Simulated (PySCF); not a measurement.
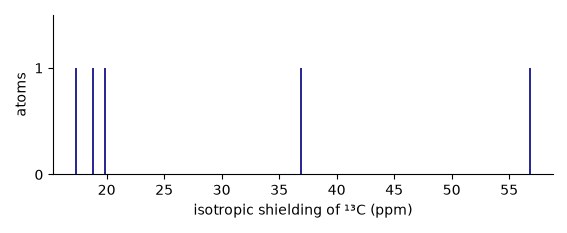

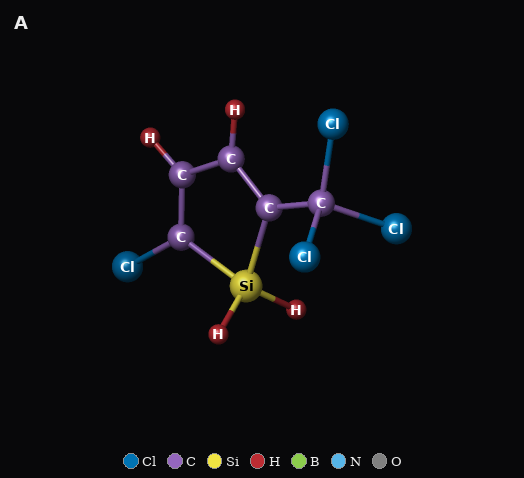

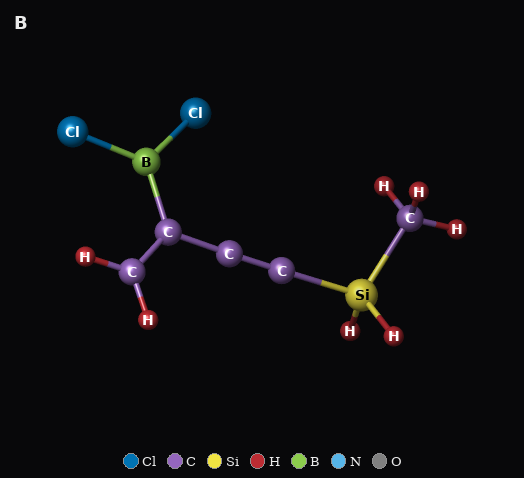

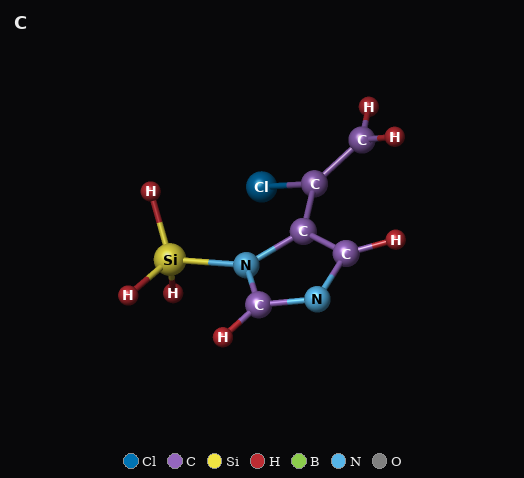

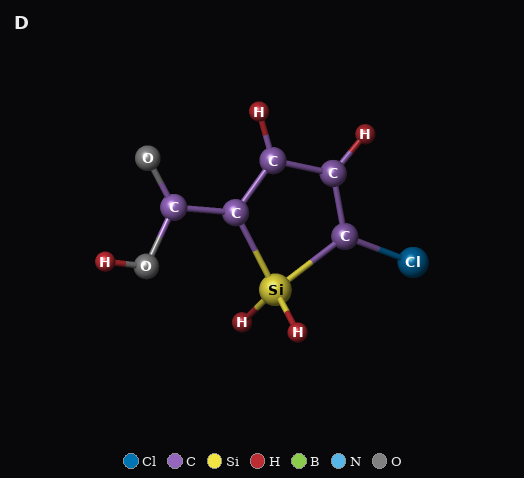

The sticks are computed shieldings of one of the molecules, for one fixed geometry (GFN2-xTB) with near-equal lines merged to their mean. Low shielding means a high chemical shift. Method: GIAO PBE0/pcSseg-1 NMR shielding, non-relativistic, gas phase (PySCF 2.14.0).

### Which molecule gives this pattern?

D, `O=C(O)C1=CC=C(Cl)[SiH2]1`. Its 5 C atoms give lines at 17.3, 18.8, 19.9, 36.9, 56.8 ppm.

The geometry is semi-empirical. Around B, Si such bond lengths and angles can be off by a tenth of an ångström or more and by several degrees, and values that hang on the shape move with them.

Timing: 4 timed runs behind this (PBE0/pcSseg-1 NMR shielding; inputs of 14 to 16 atoms) needed 28 to 56 s of wall time each, on one thread of Arm Neoverse V2. The hosts were shared with other jobs, which can slow a run.
